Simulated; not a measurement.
# CH2ClNSi (SMILES N#C[SiH2]Cl) at RPA@PBE/def2-SVPD

What is the vertical ionisation energy of CH2ClNSi at RPA@PBE/def2-SVPD? 

The calculation is run with an electronic-structure code.

124 further runs of the same task are left out: 124 set aside as unsound or not needed. Runs told in other sessions of the task aren't counted.

## 1. Starting point

CH2ClNSi: 6 atoms, total charge 0, spin state singlet. As SMILES, `N#C[SiH2]Cl`. The coordinates come from a PBE0-D4/def2-TZVP relaxation.

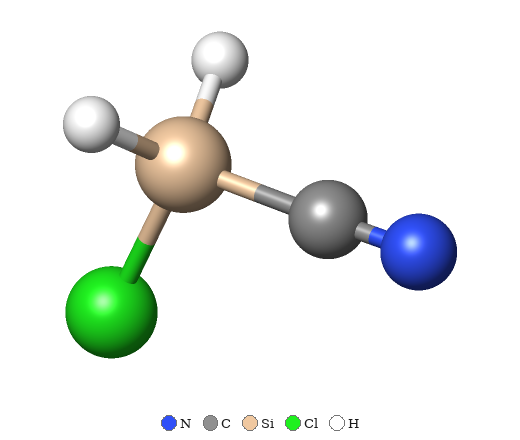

Viewed from a chosen angle; nitrogen blue, carbon grey, silicon light orange, chlorine green, hydrogen white.

## 2. The energy at RPA@PBE/def2-SVPD

Contents of in.yaml:

```yaml
crystal:
  periodic: [false, false, false]
  atoms:
    - {symbol: "N", position_ang: [0.718400, -2.181700, 0.871400]}
    - {symbol: C, position_ang: [0.411500, -1.147500, 0.468400]}
    - {symbol: Si, position_ang: [-0.052400, 0.521300, -0.167200]}
    - {symbol: Cl, position_ang: [-1.890800, 0.388400, -1.028300]}
    - {symbol: H, position_ang: [0.951900, 0.912500, -1.173900]}
    - {symbol: H, position_ang: [-0.096700, 1.443000, 0.983200]}
basis:
  gaussian: {orbitals: def2-SVPD}
hamiltonian: {xc: pbe}
correlation: {method: rpa, frozen_orbitals: {C: 1, Cl: 5, H: 0, "N": 1, Si: 5}}
accuracy: high
```

On the command line:

```
$ dft run in.yaml --threads 1 --pin off --max-ram 3480MiB --events-out events.jsonl --progress --plain --runs-dir runs
```

The log of the run:

```text
Warning: RAYON_NUM_THREADS=1 ignored (pool sized by the plan → 1); use --threads N
Functional definition: PBE
  name "PBE"
  parameter kappa = 0.804
  parameter beta = 0.06672455060314922
  exchange = pbe_x(kappa = kappa, mu = beta*pi^2/3)
  correlation = pbe_c(beta = beta)
2072 factors; integrals over basis functions are off by at most 3.7e-9 eV
mean field evaluation 1: about -22936.0677 eV, gradient 4.0e1 eV
mean field evaluation 2: about -22936.0601 eV, gradient 4.0e1 eV
mean field evaluation 4: about -22937.9922 eV, gradient 3.0e1 eV
mean field evaluation 8: about -22940.1295 eV, gradient 8.4e-2 eV
mean field evaluation 16: about -22940.1293 eV, gradient 2.3e-5 eV
mean field -22940.12926279 eV, -843.0342010294 hartree, gradient 5.3e-8 eV, S^2 0.000000; 0 other end points of the search recorded, 0 dependent functions left out
12 core orbitals not correlated: weight in the atoms' cores, before any rotation towards them, 1.000 or more for the frozen orbitals, at most 0.000 for the correlated occupied ones
reference -22901.83560659 eV, -841.6269351206 hartree; 11, 11 occupied and 84, 84 virtual orbitals, 2072 factors
Total energy: -22925.01806373 eV, -842.4788747068 hartree
```

Run time: 14 s. Hardware: 1 thread of Arm Neoverse V1, shared host; peak memory 0.37 GiB.

## 3. The doublet cation

Contents of molecule.yaml:

```yaml
crystal:
  periodic: [false, false, false]
  atoms:
    - {symbol: N, position_ang: [0.718400, -2.181700, 0.871400]}
    - {symbol: C, position_ang: [0.411500, -1.147500, 0.468400]}
    - {symbol: Si, position_ang: [-0.052400, 0.521300, -0.167200]}
    - {symbol: Cl, position_ang: [-1.890800, 0.388400, -1.028300]}
    - {symbol: H, position_ang: [0.951900, 0.912500, -1.173900]}
    - {symbol: H, position_ang: [-0.096700, 1.443000, 0.983200]}
basis:
  gaussian:
    orbitals: def2-SVPD
total_charge: 1
magnetization:
  spin_polarized: true
  initial_magnetization: 1
hamiltonian:
  xc: pbe
correlation:
  method: rpa
  frozen_orbitals: {C: 1, Cl: 5, H: 0, "N": 1, Si: 5}
accuracy: high
```

On the command line:

```
$ dft run molecule.yaml --threads 1 --pin off --max-ram 3480MiB --events-out events.jsonl --progress --plain --runs-dir runs
```

The log of the run, cut to the lines that bear on the results:

```text
Warning: RAYON_NUM_THREADS=1 ignored (pool sized by the plan → 1); use --threads N
Functional definition: PBE
  name "PBE"
[...]
2073 factors; integrals over basis functions are off by at most 3.7e-9 eV
[...]
mean field -22928.73475449 eV, -842.6154605727 hartree, gradient 2.5e-8 eV, S^2 0.753331; 20 other end points of the search recorded, 0 dependent functions left out
12 core orbitals not correlated: weight in the atoms' cores, before any rotation towards them, 1.000 or more for the frozen orbitals, at most 0.000 for the correlated occupied ones
reference -22889.37116463 eV, -841.1688753271 hartree; 11, 10 occupied and 84, 85 virtual orbitals, 2073 factors
Total energy: -22913.37400859 eV, -842.0509635729 hartree
```

Wall time 82 s (1 thread of Arm Neoverse V1, shared host); peak memory 0.56 GiB.

## 4. Summary of results

At RPA@PBE/def2-SVPD, 12 core orbitals frozen:

| quantity | value |
| --- | --- |
| singlet CH2ClNSi: total energy | -842.47887 Eh |
| singlet CH2ClNSi: RPA correlation energy (valence) | -851.9 mEh |
| doublet cation: total energy | -842.05096 Eh |
| doublet cation: RPA correlation energy (valence) | -882.1 mEh |
| doublet cation: ⟨S²⟩ of the reference determinant | 0.753 |
| vertical ionisation energy (to the doublet cation) | 11.644 eV |

Removing an electron at fixed nuclei costs 11.64 eV (269 kcal/mol).
